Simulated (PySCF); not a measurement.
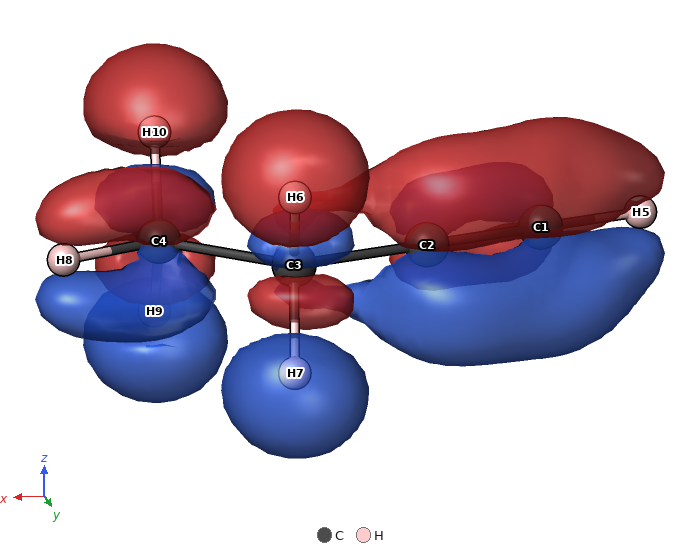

Figure. C₄H₆, charge +1, doublet, SMILES `[CH+]=[C]CC`. Change of the electron density in a uniform field of 0.10 V/Å, surfaces at ±0.0008 e/Å³ (blue: gain, red: loss).

PySCF calculation, B3LYP/def2-SVPD, gas phase; geometry: GFN2-xTB. No frequency check shows the geometry to be a minimum. The stability of the open-shell solution wasn't checked. GFN2-xTB doesn't know the spin state, so this open-shell geometry is rough.

Question: Along which Cartesian direction does the field point?

Answer: Along +z: electrons gather on the −z side, against the field.

Question: How large is the response?

Answer: The induced dipole is 0.16 D (along the field); α along this axis, from the fields in both directions, is 32 bohr³ (4.7 Å³).

Question: Which atoms gain and lose the most charge?

Answer: Electrons gather most on H7 (Hirshfeld charge changes by −0.003 e) and leave H6 most (+0.003 e); 0.020 electrons are displaced in all.

The PySCF run took 59 s on 1 thread of Arm Neoverse V2, with other jobs on the host, peak memory 0.59 GiB.
